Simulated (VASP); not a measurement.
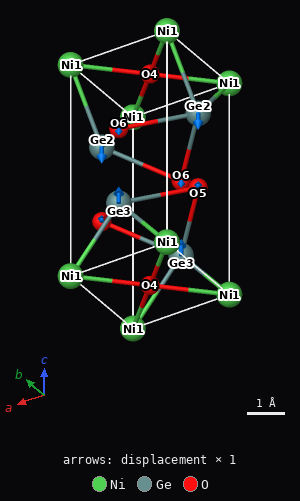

A relaxation of crystalline NiGe2O3 (a generated structure, set up in P-4m2). The starting structure is drawn; blue arrows show the displacements (the part carried along by the change of the cell is left out), at their true length.

The picture is a ball-and-stick view of the cell of the calculation, seen from a free direction.

The run lets cell and atoms move.

The calculation used Kohn-Sham DFT of a periodic cell, PBE, VASP PAW PBE potentials, recommended in VASP.

The input:
```
SYSTEM = NiGe2O3
  ALGO = Fast
  EDIFF = 1E-4
  EDIFFG = -0.08
  ENCUT = 520
  GGA = PE
  IBRION = 2
  ISIF = 3
  ISMEAR = 0
  ISPIN = 2
  LASPH = .TRUE.
  LCHARG = .FALSE.
  LMAXMIX = 4
  LORBIT = 11
  LREAL = .FALSE.
  LWAVE = .FALSE.
  MAGMOM = 1 0 0 0 0 0
  NELM = 60
  NSW = 24
  PREC = Normal
  SIGMA = 0.15
```

Command:
```bash
cat potpaw_PBE.64/Ni/POTCAR potpaw_PBE.64/Ge_d/POTCAR potpaw_PBE.64/O/POTCAR > POTCAR
mpirun -np 1 vasp_std > vasp.out
```

Q: Atoms of which element are displaced furthest, and by how much?

A: Germanium: up to 0.54 Å, against 0.22 Å for oxygen.

Q: Describe the change and its energy.

A: The energy falls by 326 meV per atom in 22 geometry steps. The largest force component goes from 3.5 to 0.076 eV/Å. Pressure: −8.68 GPa at the start and 0.52 GPa at the end. The largest moves relative to the cell, 0.54 Å, are those of Ge2 and Ge3. Ge2 goes along −c. By element the largest moves are Ge 0.54 Å, O 0.22 Å. Ni stays in place. The drawn cell changes as follows: a = b 3.179 → 3.013 Å (−5.2 %), c 6.967 → 7.942 Å (+14.0 %); the volume changes by +2.4 %. Some distances before and after: Ni1–Ge2 2.441 → 3.055 Å, Ge2–O5 2.452 → 2.030 Å, Ge2–O6 2.389 → 2.212 Å, Ni1–O4 2.248 → 2.130 Å. New near contacts form, among them: Ge2–O5 (2.45 → 2.03 Å), Ge3–O6 (2.45 → 2.03 Å). The space group stays P-4m2 (No. 115). It ran on 1 thread of Intel(R) Xeon(R) Platinum 8259CL CPU @ 2.50GHz (Skylake/Cascade Lake) (shared host).

Limits of the set-up: only the magnetic order of this start and cell was tried (total moment 1.7 μB per cell).

The PBE cell relaxation behind this (6 atoms in its input) took 11 min of wall time on one MPI rank of Intel Xeon Platinum 8259CL (Skylake/Cascade Lake). The machine was shared, so the time is rough.
